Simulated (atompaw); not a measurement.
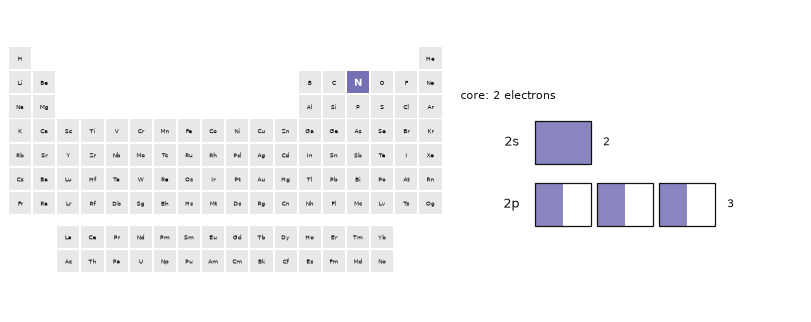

Figure 1. Left, the place of nitrogen in the periodic table; right, the valence shells of the reference configuration: a box for each of the 2l + 1 orbitals, shaded by the share of the shell that is filled, with the electron count at the right.

# Pseudopotential generation, with input and output: N

- system: nitrogen (N, Z = 7), core [He], reference valence 2s2 2p3, valence charge 5.
- method: PAW (atompaw) potential, PBEsol, scalar-relativistic, made with atompaw 4.2.0.5

**The input**
```
N 7
GGA-PBESOL scalarrelativistic loggrid 1500 logderivrange -3 5 201
2 2 0 0 0 0
2 1 3
0 0 0
c
v
v
2
1.60 1.40 1.25 1.05
y
-1.05
n
y
-0.15
n
y
0.35
n
modrrkj vanderbiltortho sinc
3 0 vpsmatchnc
0.70
0.70
1.60
1.60
1.30
```

The lines that ask for output files, and the closing END, are left off the end of the input.

Hardware: 1 CPU thread, shared host.

Launched with:
```bash
atompaw < N.input > N.log
```

**Output**
```
 Completed calculations for N (AE)

 Exchange-correlation type: GGA, Perdew-Burke-Ernzerhof modified (PBEsol)

 Radial integration grid is logarithmic
 r0 =   1.0695298E-03 h =   7.4867086E-03   n =      1500 rmax =   8.0000000E+01

 Scalar relativistic calculation

 AEatom converged in  27 iterations
   nz     =   7.00
   delta  =       3.488679797359E-17

 All Electron Orbital energies:
  n  l      occupancy      energy
  1  0      2.0000000E+00 -2.8156526E+01
  2  0      2.0000000E+00 -1.3564750E+00
  2  1      3.0000000E+00 -5.1715223E-01

 Total energy
   Total                    :     -108.48343664918380

 ---
 Completed calculations for N (SC)

 Exchange-correlation type: GGA, Perdew-Burke-Ernzerhof modified (PBEsol)

 Radial integration grid is logarithmic
 r0 =   1.0695298E-03 h =   7.4867086E-03   n =      1500 rmax =   8.0000000E+01

 Scalar relativistic calculation

 SCatom converged in   1 iterations
   nz     =   7.00
   delta  =       7.958624570066E-17

 Valence Electron Orbital energies:
  n  l      occupancy      energy
   2  0      2.0000000E+00 -1.3564750E+00
   2  1      3.0000000E+00 -5.1715223E-01

 Total energy
   Total                    :     -108.48343664729120
   Valence                  :      -27.16917343759218

 PAW parameters:
       lmax =            2
         rc =    1.6053023115713025
        irc =          978
   rc_shape =    1.4027789322566941
    rc_vloc =    1.2536558628035137
    rc_core =    1.0551778726505201
   Vloc: VPS match (norm-conservation) with l= 3;e=   0.0000E+00
   Projector type: modified RKKJ projectors + Vanderbilt ortho.
   Sinc^2 compensation charge shape zeroed at   1.4028E+00

 Number of basis functions     5
 No.   n  nodes  l      Energy         Cp coeff         Occ
  1    2    1    0   -0.1356475E+01  0.8499820E+01  0.2000000E+01
  2  999    2    0   -0.1050000E+01  0.4907482E+01  0.0000000E+00
  3    2    0    1   -0.5171522E+00  0.5044371E+01  0.3000000E+01
  4  999    1    1   -0.1500000E+00  0.8486109E-01  0.0000000E+00
  5  999    0    2    0.3500000E+00  0.1293727E+03  0.0000000E+00

 Eigenvalues of overlap operator (in the basis of projectors):
    1       -2.03085808E+00
    2        1.39354657E-03
    3        1.39381913E+01
    4        1.13407347E+02
    5        1.20238933E+04

The overlap operator has at least one negative eigenvalue!
It might be not positive definite...
Program is stopping.
This probably means that your projectors are too similar
or that your PAW basis is incomplete.
Advice: try to change your input parameters (f.i. : reference energies).
```

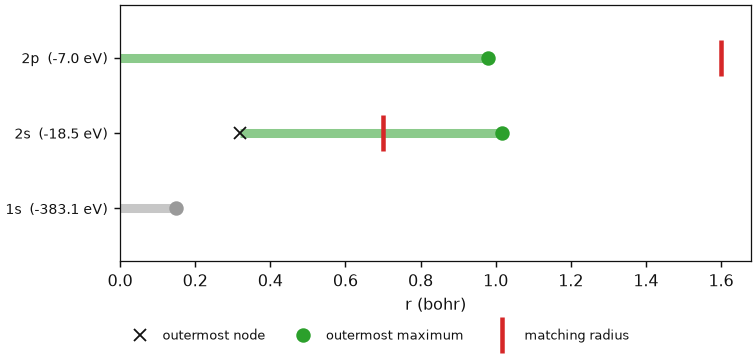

Figure 2. Outer shells of the all-electron reference atom: each bar runs from the outermost node (or the nucleus) to the outermost maximum of u(r); the tick is the radius chosen for the pseudo-wave. Shells without a tick have no pseudo-wave of their own. Levels, nodes and maxima are from ld1.x, scalar-relativistic.

- Radii against the shells: 2s: 0.70 bohr, between node and maximum; 2p: 1.60 bohr, outside the maximum.

**What the run reported**

- outcome: ended with an error
- wall time: 2.1 s

**What went wrong**

The generator stopped with the message “atompaw: The overlap operator has at least one negative eigenvalue!”. In words: the overlap operator built from these waves and projectors is not positive definite.
